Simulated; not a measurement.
## C2H4Si2: geometry relaxation

- system: C2H4Si2, SMILES [SiH3]C1=[Si]=C1
- method: RKS revPBE/cc-pVDZ

It belongs to a series of runs on one base structure; here: end point B relaxed. Figures and captions count atoms from 1; the log counts them from 0 in places.

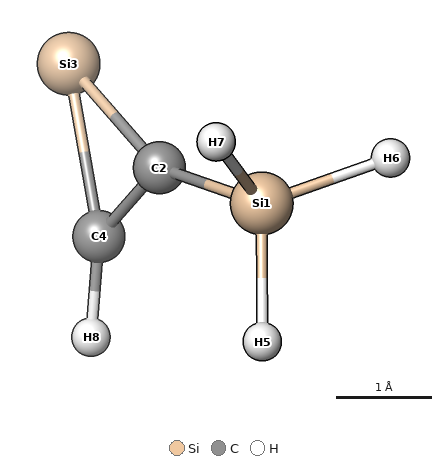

The structure as given in the input (ball-and-stick view, seen at a tilt; atoms are numbered from 1 in the order of the input).

Input file
```yaml
crystal:
  periodic: [false, false, false]
  atoms:
    - { symbol: Si, position_ang: [0.57944, 0.9786, 0.49144] }
    - { symbol: C, position_ang: [-0.15262, -0.34587, -0.59708] }
    - { symbol: Si, position_ang: [-1.53722, -1.40986, -1.39157] }
    - { symbol: C, position_ang: [0.32844, -1.26702, -1.45372] }
    - { symbol: H, position_ang: [2.04035, 0.83798, 0.44285] }
    - { symbol: H, position_ang: [0.17612, 2.28119, -0.05432] }
    - { symbol: H, position_ang: [0.1268, 0.87673, 1.88487] }
    - { symbol: H, position_ang: [1.32397, -1.52769, -1.77892] }
basis:
  gaussian: { orbitals: cc-pVDZ }
hamiltonian:
  xc: revpbe
relax:
  f_tol: 0.015
  max_steps: 40
output:
  orbitals: {}
```

Hardware: 1 thread of Arm Neoverse V1, 24 GiB of memory available, shared host.

Launched with:
```bash
dft run input.yaml --threads 1 --pin off --max-ram 2048MiB --backend cpu --events-out ev --progress --plain --runs-dir out
```

What the program printed
```
The last accepted step is kept in [file] (removed where the run ends without a failure and the disk answers)
Engine: dft, aarch64-unknown-linux-gnu
Functional definition: revPBE
  parameter kappa = 1.245
  parameter beta = 0.06672455060314922
  exchange = pbe_x(kappa = kappa, mu = beta*pi^2/3)
  correlation = pbe_c(beta = beta)
1068 factors; their error is unknown
mean field evaluation 1: about -17878.6397 eV, gradient 5.6e1 eV
mean field evaluation 2: about -17814.5968 eV, gradient 1.4e2 eV
mean field evaluation 4: about -17887.6150 eV, gradient 1.1e1 eV
mean field evaluation 8: about -17888.0204 eV, gradient 2.4e-1 eV
mean field evaluation 16: about -17887.9955 eV, gradient 2.5e-4 eV
mean field -17887.99549470 eV, -657.3717095112 hartree, gradient 8.0e-6 eV, S^2 0.000000; 0 other end points of the search recorded, 0 dependent functions left out
the calculation of the forces begins
reference -17887.99554124 eV, -657.3717112216 hartree; 22, 22 occupied and 62, 62 virtual orbitals, 1068 factors
relax step   1: F+E_penalty+E_count = -17887.99549470 eV  Δ(F+E_penalty+E_count) = +0.000e0 eV  max|allowed force component| = 8.483e-1 eV/Å  Δτ_max = 0.0000 Å  (29 SCF iters, accepted)
these checks for a lower state are left out or cut short: starts, cluster_reference, orbital_swaps, neighbouring_geometries, increment
1068 factors; their error is unknown
mean field -17888.08007236 eV, -657.3748176833 hartree, gradient 2.7e-5 eV, S^2 0.000000; 0 other end points of the search recorded, 0 dependent functions left out
the calculation of the forces begins
reference -17888.08011923 eV, -657.3748194054 hartree; 22, 22 occupied and 62, 62 virtual orbitals, 1068 factors
relax step   2: F+E_penalty+E_count = -17888.08007236 eV  Δ(F+E_penalty+E_count) = -8.458e-2 eV  max|allowed force component| = 2.751e-1 eV/Å  Δτ_max = 0.0788 Å  (30 SCF iters, accepted)
these checks for a lower state are left out or cut short: starts, cluster_reference, orbital_swaps, neighbouring_geometries, increment
1068 factors; their error is unknown
mean field evaluation 32: about -17888.0917 eV, gradient 2.7e-5 eV
mean field -17888.09170270 eV, -657.3752450902 hartree, gradient 2.7e-5 eV, S^2 0.000000; 0 other end points of the search recorded, 0 dependent functions left out
the calculation of the forces begins
reference -17888.09174969 eV, -657.3752468169 hartree; 22, 22 occupied and 62, 62 virtual orbitals, 1068 factors
relax step   3: F+E_penalty+E_count = -17888.09170270 eV  Δ(F+E_penalty+E_count) = -1.163e-2 eV  max|allowed force component| = 6.770e-2 eV/Å  Δτ_max = 0.0446 Å  (30 SCF iters, accepted)
these checks for a lower state are left out or cut short: starts, cluster_reference, orbital_swaps, neighbouring_geometries, increment
1068 factors; their error is unknown
mean field -17888.09235067 eV, -657.3752689027 hartree, gradient 2.6e-5 eV, S^2 0.000000; 0 other end points of the search recorded, 0 dependent functions left out
the calculation of the forces begins
reference -17888.09239767 eV, -657.3752706300 hartree; 22, 22 occupied and 62, 62 virtual orbitals, 1068 factors
relax step   4: F+E_penalty+E_count = -17888.09235067 eV  Δ(F+E_penalty+E_count) = -6.480e-4 eV  max|allowed force component| = 1.126e-1 eV/Å  Δτ_max = 0.0258 Å  (30 SCF iters, accepted)
these checks for a lower state are left out or cut short: starts, cluster_reference, orbital_swaps, neighbouring_geometries, increment
1068 factors; their error is unknown
mean field -17888.09474953 eV, -657.3753570591 hartree, gradient 2.6e-5 eV, S^2 0.000000; 0 other end points of the search recorded, 0 dependent functions left out
the calculation of the forces begins
reference -17888.09479670 eV, -657.3753587925 hartree; 22, 22 occupied and 62, 62 virtual orbitals, 1068 factors
relax step   5: F+E_penalty+E_count = -17888.09474953 eV  Δ(F+E_penalty+E_count) = -2.399e-3 eV  max|allowed force component| = 6.908e-2 eV/Å  Δτ_max = 0.0516 Å  (29 SCF iters, accepted)
these checks for a lower state are left out or cut short: starts, cluster_reference, orbital_swaps, neighbouring_geometries, increment
1068 factors; their error is unknown
mean field -17888.09509563 eV, -657.3753697780 hartree, gradient 2.6e-5 eV, S^2 0.000000; 0 other end points of the search recorded, 0 dependent functions left out
the calculation of the forces begins
reference -17888.09514290 eV, -657.3753715152 hartree; 22, 22 occupied and 62, 62 virtual orbitals, 1068 factors
relax step   6: F+E_penalty+E_count = -17888.09509563 eV  Δ(F+E_penalty+E_count) = -3.461e-4 eV  max|allowed force component| = 8.328e-3 eV/Å  Δτ_max = 0.0186 Å  (30 SCF iters, accepted)
these checks for a lower state are left out or cut short: starts, cluster_reference, orbital_swaps, neighbouring_geometries, increment
1068 factors; their error is unknown
mean field -17888.09517524 eV, -657.3753727036 hartree, gradient 2.6e-5 eV, S^2 0.000000; 0 other end points of the search recorded, 0 dependent functions left out
the calculation of the forces begins
reference -17888.09522259 eV, -657.3753744439 hartree; 22, 22 occupied and 62, 62 virtual orbitals, 1068 factors
relax step   7: F+E_penalty+E_count = -17888.09517524 eV  Δ(F+E_penalty+E_count) = -7.961e-5 eV  max|allowed force component| = 1.824e-2 eV/Å  Δτ_max = 0.0169 Å  (30 SCF iters, accepted)
these checks for a lower state are left out or cut short: starts, cluster_reference, orbital_swaps, neighbouring_geometries, increment
1068 factors; their error is unknown
mean field evaluation 64: about -17888.0952 eV, gradient 1.1e-1 eV
mean field -17888.09523524 eV, -657.3753749086 hartree, gradient 2.6e-5 eV, S^2 0.000000; 0 other end points of the search recorded, 0 dependent functions left out
the calculation of the forces begins
reference -17888.09528270 eV, -657.3753766528 hartree; 22, 22 occupied and 62, 62 virtual orbitals, 1068 factors
relax step   8: F+E_penalty+E_count = -17888.09523524 eV  Δ(F+E_penalty+E_count) = -6.000e-5 eV  max|allowed force component| = 1.862e-2 eV/Å  Δτ_max = 0.0211 Å  (30 SCF iters, accepted)
these checks for a lower state are left out or cut short: starts, cluster_reference, orbital_swaps, neighbouring_geometries, increment
1068 factors; their error is unknown
mean field -17888.09527136 eV, -657.3753762360 hartree, gradient 2.6e-5 eV, S^2 0.000000; 0 other end points of the search recorded, 0 dependent functions left out
the calculation of the forces begins
reference -17888.09531889 eV, -657.3753779827 hartree; 22, 22 occupied and 62, 62 virtual orbitals, 1068 factors
relax step   9: F+E_penalty+E_count = -17888.09527136 eV  Δ(F+E_penalty+E_count) = -3.612e-5 eV  max|allowed force component| = 1.776e-2 eV/Å  Δτ_max = 0.0174 Å  (30 SCF iters, accepted)
these checks for a lower state are left out or cut short: starts, cluster_reference, orbital_swaps, neighbouring_geometries, increment
1068 factors; their error is unknown
mean field -17888.09529556 eV, -657.3753771254 hartree, gradient 9.3e-6 eV, S^2 0.000000; 0 other end points of the search recorded, 0 dependent functions left out
the calculation of the forces begins
reference -17888.09534310 eV, -657.3753788726 hartree; 22, 22 occupied and 62, 62 virtual orbitals, 1068 factors
relax step  10: F+E_penalty+E_count = -17888.09529556 eV  Δ(F+E_penalty+E_count) = -2.420e-5 eV  max|allowed force component| = 9.542e-3 eV/Å  Δτ_max = 0.0047 Å  (24 SCF iters, accepted)
1068 factors; their error is unknown
mean field evaluation 96: about -17888.0953 eV, gradient 3.8e-3 eV
```

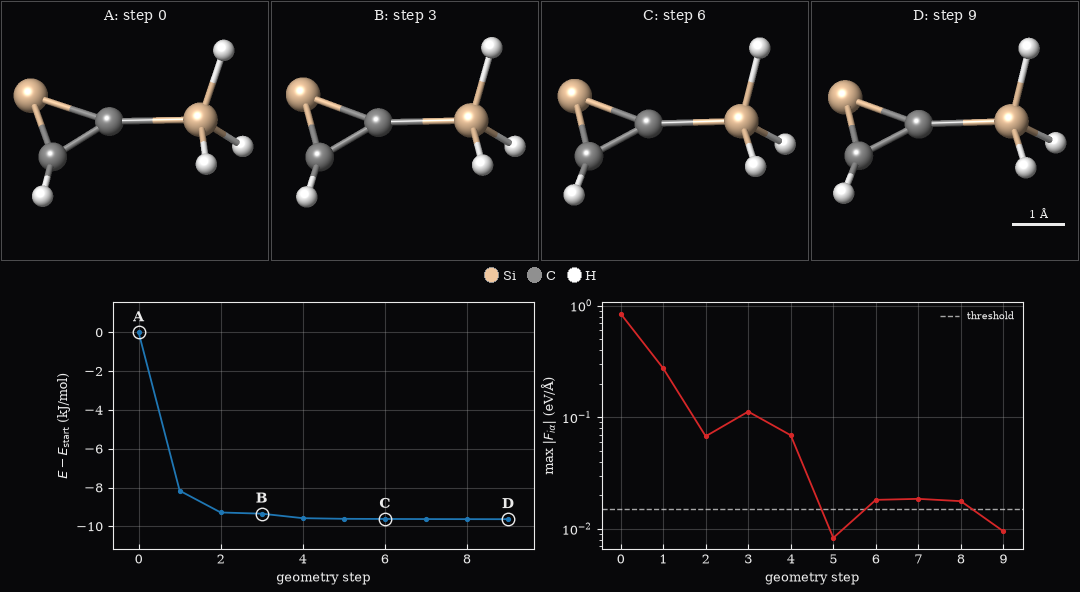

Frames of the relaxation (ball-and-stick view, seen at a tilt) above the curves, on which the letters mark them (the first geometry is step 0 here and step 1 in the log).

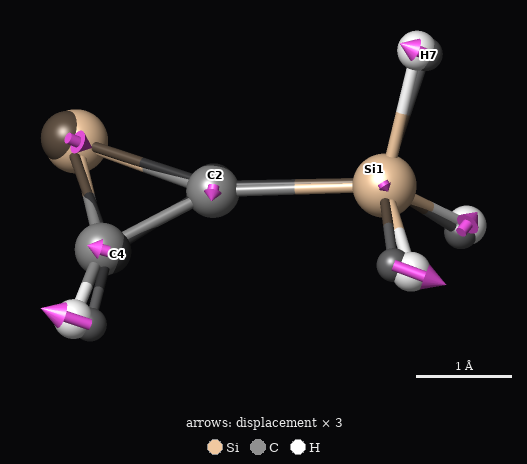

Start (faint) and end (solid) with the displacements as pink arrows, magnified 3 times (ball-and-stick view, seen at a tilt). The two geometries are laid on each other by the best rigid fit. Over 9 geometry steps the energy falls by 9.63 kJ/mol. Largest force component: 0.85 eV/Å at the start, 0.0095 eV/Å at the end. The largest move after the best rigid fit is that of H5, 0.20 Å. Largest moves by element: H 0.20 Å, Si 0.11 Å, C 0.08 Å. Distances before and after: Si1–H5 1.468 → 1.513 Å, C4–H8 1.079 → 1.105 Å, C2–Si3 1.918 → 1.894 Å, Si1–C2 1.864 → 1.886 Å. Among the angles that change: C2–Si1–H5 107.7° → 112.5°, Si1–C2–C4 135.8° → 140.1°, Si1–C2–Si3 156.8° → 152.7°. (Atoms are counted from 1 in the order of the input.)

```
mean field -17888.09529556 eV, -657.3753771254 hartree, gradient 9.3e-6 eV, S^2 0.000000; 1 other end points of the search recorded, 0 dependent functions left out
the calculation of the forces begins
reference -17888.09534310 eV, -657.3753788726 hartree; 22, 22 occupied and 62, 62 virtual orbitals, 1068 factors
Total energy: -17888.09534310 eV, -657.3753788726 hartree
Atom 0 at     0.604797     1.001673     0.479116 Å, force    -0.002688     0.001008     0.001900 eV/Å
Atom 1 at    -0.106259    -0.345933    -0.632584 Å, force    -0.000535    -0.000851    -0.002655 eV/Å
Atom 2 at    -1.546225    -1.300131    -1.408999 Å, force     0.009542     0.001391     0.000920 eV/Å
Atom 3 at     0.309608    -1.342459    -1.467335 Å, force    -0.000578    -0.004133    -0.001167 eV/Å
Atom 4 at     2.117798     1.015716     0.477397 Å, force     0.000441     0.000510    -0.000565 eV/Å
Atom 5 at     0.094948     2.339121    -0.002579 Å, force     0.001599    -0.004194     0.001825 eV/Å
Atom 6 at     0.112220     0.771270     1.887957 Å, force     0.000611     0.000992    -0.003828 eV/Å
Atom 7 at     1.298393    -1.715197    -1.789424 Å, force    -0.008391     0.005277     0.003571 eV/Å
Dipole moment:     0.164367     0.002058    -0.000406 e Å
```

Trajectory as extended XYZ (Å, eV, eV/Å), 10 frames, from step=1 to step=10
```
8
Properties=species:S:1:pos:R:3:forces:R:3 step=1 energy=-17887.99549
Si    0.5794    0.9786    0.4914   -0.1043  -0.2488  -0.2803
C    -0.1526   -0.3459   -0.5971   -0.8483   0.0639   0.2951
Si   -1.5372   -1.4099   -1.3916    0.4847   0.2370   0.1468
C     0.3284   -1.2670   -1.4537   -0.6933  -0.4246  -0.3362
H     2.0404    0.8380    0.4429    0.8393   0.0469   0.0501
H     0.1761    2.2812   -0.0543   -0.1851   0.7045  -0.2420
H     0.1268    0.8767    1.8849   -0.2944  -0.1042   0.6776
H     1.3240   -1.5277   -1.7789    0.8013  -0.2748  -0.3112
8
Properties=species:S:1:pos:R:3:forces:R:3 step=2 energy=-17888.08007
Si    0.5898    0.9830    0.4854   -0.0057  -0.0372  -0.0099
C    -0.1563   -0.3620   -0.5930   -0.2699  -0.0239  -0.0245
Si   -1.5429   -1.4079   -1.3823    0.2751   0.1456   0.1063
C     0.3156   -1.2896   -1.4687   -0.2418  -0.1810  -0.1141
H     2.0883    0.8902    0.4773    0.2054   0.0163   0.0210
H     0.1768    2.3187   -0.0525   -0.0697   0.1865  -0.0814
H     0.0940    0.8577    1.8930   -0.0832  -0.0347   0.1885
H     1.3200   -1.5661   -1.8157    0.1897  -0.0715  -0.0859
8
Properties=species:S:1:pos:R:3:forces:R:3 step=3 energy=-17888.09170
Si    0.5966    0.9879    0.4873   -0.0150   0.0322   0.0185
C    -0.1475   -0.3612   -0.6028    0.0568  -0.0677  -0.0536
Si   -1.5408   -1.3933   -1.3697    0.0328   0.0437   0.0371
C     0.3105   -1.3062   -1.4778   -0.0309   0.0024  -0.0113
H     2.1096    0.9217    0.5007   -0.0253   0.0063   0.0038
H     0.1647    2.3310   -0.0550    0.0019  -0.0139   0.0110
H     0.0794    0.8442    1.8997    0.0019  -0.0060  -0.0241
H     1.3128   -1.6002   -1.8389   -0.0220   0.0031   0.0185
8
Properties=species:S:1:pos:R:3:forces:R:3 step=4 energy=-17888.09235
Si    0.5947    0.9933    0.4892    0.0557  -0.0552  -0.0273
C    -0.1225   -0.3654   -0.6080   -0.1126   0.0950   0.0262
Si   -1.5397   -1.3763   -1.3565   -0.0236   0.0257   0.0109
C     0.3086   -1.3108   -1.4912    0.0819  -0.0651   0.0405
H     2.1070    0.9323    0.5047   -0.0027   0.0373   0.0271
H     0.1562    2.3342   -0.0504   -0.0111  -0.0135  -0.0018
H     0.0733    0.8377    1.8974   -0.0094  -0.0073  -0.0101
H     1.3077   -1.6210   -1.8417    0.0218  -0.0167  -0.0654
8
Properties=species:S:1:pos:R:3:forces:R:3 step=5 energy=-17888.09475
Si    0.6029    0.9957    0.4851    0.0691  -0.0101  -0.0062
C    -0.1081   -0.3576   -0.6179    0.0220   0.0232   0.0175
Si   -1.5439   -1.3433   -1.3557   -0.0089  -0.0185  -0.0188
C     0.3092   -1.3261   -1.4835   -0.0209  -0.0201  -0.0150
H     2.1179    0.9802    0.5204   -0.0370  -0.0021  -0.0050
H     0.1366    2.3295   -0.0434   -0.0155   0.0243   0.0004
H     0.0740    0.8072    1.8846   -0.0132   0.0058   0.0262
H     1.2967   -1.6615   -1.8461    0.0046  -0.0024   0.0008
8
Properties=species:S:1:pos:R:3:forces:R:3 step=6 energy=-17888.09510
Si    0.6046    0.9972    0.4842    0.0083  -0.0002   0.0001
C    -0.1063   -0.3552   -0.6213   -0.0016  -0.0074  -0.0065
Si   -1.5444   -1.3339   -1.3696   -0.0040   0.0023  -0.0003
C     0.3087   -1.3311   -1.4807    0.0063   0.0045   0.0047
H     2.1177    0.9887    0.5104   -0.0040   0.0002  -0.0021
H     0.1256    2.3328   -0.0322   -0.0025   0.0024   0.0005
H     0.0826    0.8015    1.8871   -0.0010  -0.0008   0.0022
H     1.2966   -1.6759   -1.8342   -0.0015  -0.0011   0.0013
8
Properties=species:S:1:pos:R:3:forces:R:3 step=7 energy=-17888.09517
Si    0.6055    0.9986    0.4832   -0.0143   0.0045   0.0008
C    -0.1050   -0.3525   -0.6244   -0.0053  -0.0182  -0.0146
Si   -1.5452   -1.3238   -1.3803    0.0058   0.0075   0.0041
C     0.3090   -1.3347   -1.4774    0.0055   0.0086   0.0083
H     2.1180    0.9974    0.5018    0.0070   0.0005  -0.0001
H     0.1163    2.3346   -0.0242    0.0028  -0.0062   0.0042
H     0.0901    0.7929    1.8878    0.0045   0.0006  -0.0067
H     1.2967   -1.6885   -1.8230   -0.0060   0.0027   0.0039
8
Properties=species:S:1:pos:R:3:forces:R:3 step=8 energy=-17888.09524
Si    0.6056    1.0000    0.4810   -0.0186   0.0104   0.0084
C    -0.1047   -0.3497   -0.6287   -0.0056  -0.0134  -0.0121
Si   -1.5460   -1.3118   -1.3944    0.0144   0.0072   0.0051
C     0.3093   -1.3393   -1.4729    0.0013   0.0049   0.0046
H     2.1180    1.0077    0.4912    0.0097  -0.0006  -0.0027
H     0.1052    2.3373   -0.0127    0.0048  -0.0116   0.0008
H     0.1009    0.7833    1.8881    0.0036  -0.0026  -0.0102
H     1.2971   -1.7034   -1.8080   -0.0095   0.0057   0.0060
8
Properties=species:S:1:pos:R:3:forces:R:3 step=9 energy=-17888.09527
Si    0.6054    1.0014    0.4802   -0.0157   0.0048  -0.0019
C    -0.1052   -0.3465   -0.6315   -0.0039  -0.0098  -0.0072
Si   -1.5462   -1.3017   -1.4057    0.0178   0.0044   0.0033
C     0.3097   -1.3418   -1.4684   -0.0027  -0.0011  -0.0005
H     2.1181    1.0143    0.4796    0.0045   0.0012   0.0033
H     0.0965    2.3383   -0.0053    0.0053  -0.0087   0.0055
H     0.1088    0.7734    1.8884    0.0064   0.0021  -0.0088
H     1.2980   -1.7133   -1.7938   -0.0117   0.0072   0.0063
8
Properties=species:S:1:pos:R:3:forces:R:3 step=10 energy=-17888.09530
Si    0.6048    1.0017    0.4791   -0.0027   0.0010   0.0019
C    -0.1063   -0.3459   -0.6326   -0.0005  -0.0009  -0.0027
Si   -1.5462   -1.3001   -1.4090    0.0095   0.0014   0.0009
C     0.3096   -1.3425   -1.4673   -0.0006  -0.0041  -0.0012
H     2.1178    1.0157    0.4774    0.0004   0.0005  -0.0006
H     0.0949    2.3391   -0.0026    0.0016  -0.0042   0.0018
H     0.1122    0.7713    1.8880    0.0006   0.0010  -0.0038
H     1.2984   -1.7152   -1.7894   -0.0084   0.0053   0.0036
```

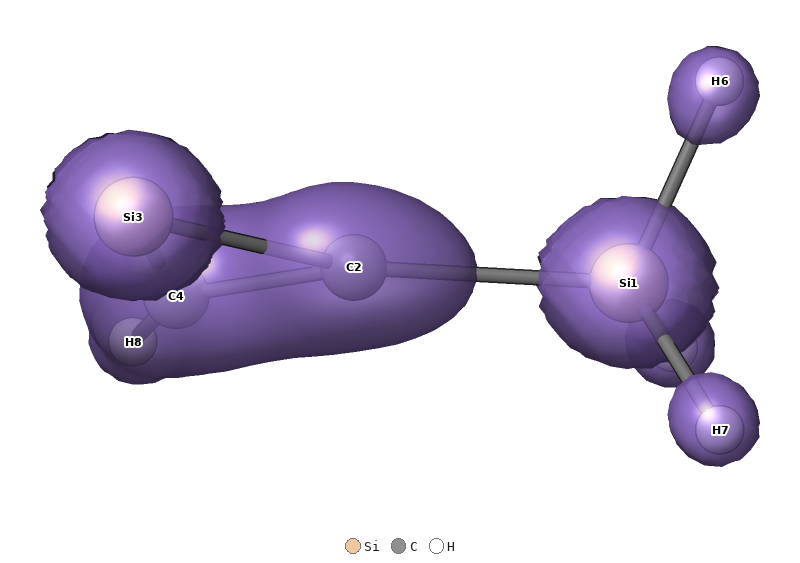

Isosurface of the total electron density at 1 e/Å³ (purple), seen from the side. At this value the surface falls into six separate pieces. It is pinched off along the C–Si (1.86 Å) and Si–H (1.51 Å) contacts. On the grid the lowest density along these lines, outside the cores, is 2.1 e/Å³ (C–C, 1.36 Å), 0.65 e/Å³ (C–Si, 1.86 Å), 1.8 e/Å³ (C–H, 1.10 Å) and 0.71 e/Å³ (Si–H, 1.51 Å).

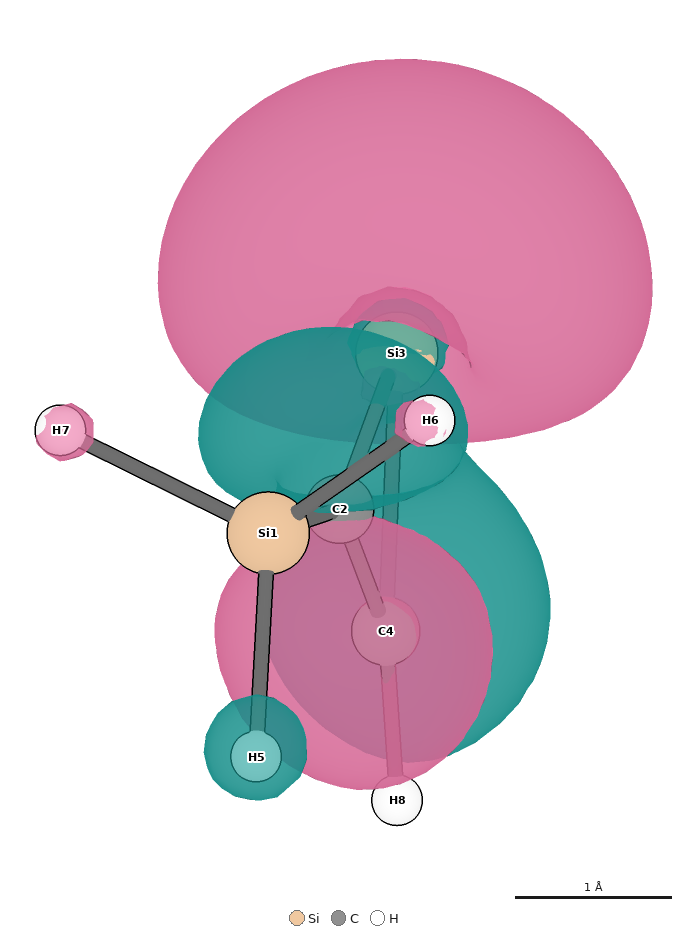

The HOMO−1 at ±0.1 Å⁻³ᐟ² (teal and pink are the two phases), seen at an oblique angle. It lies mainly on Si3 (60 %), C4 (20 %) and C2 (15 %). Its energy is −6.05 eV.

Key numbers

```json
{"quantity": "outcome", "value": "converged"}
{"quantity": "total energy", "value": "−17888.0953 eV"}
{"quantity": "mean-field energy", "value": "−17888.0953 eV"}
{"quantity": "largest force (length of the vector) at the end", "value": "0.011 eV/Å"}
{"quantity": "wall time", "value": "29 s"}
{"quantity": "peak memory", "value": "0.12 GiB"}
```
